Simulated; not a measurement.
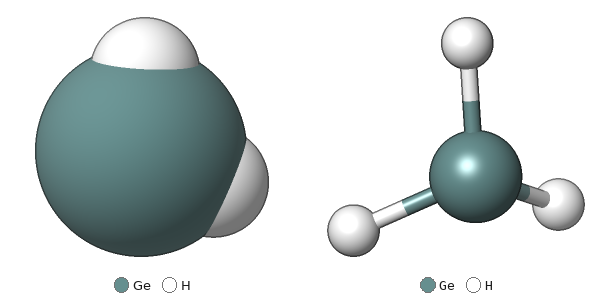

Source: calculation with the program.

Both panels show the same species.

Charge 0, doublet.

Description:

It has 4 atoms: 1 germanium and 3 hydrogen (GeH₃). The point group is C3v. It is an open-shell species. Coordination: 1 Ge trigonal pyramidal.

Run time: the PBE0-D4/def2-TZVP relaxation behind this (4 atoms in its input) took 1.9 s of wall time on 4 threads of Arm Neoverse V1. The host was shared, and the program was a development build.
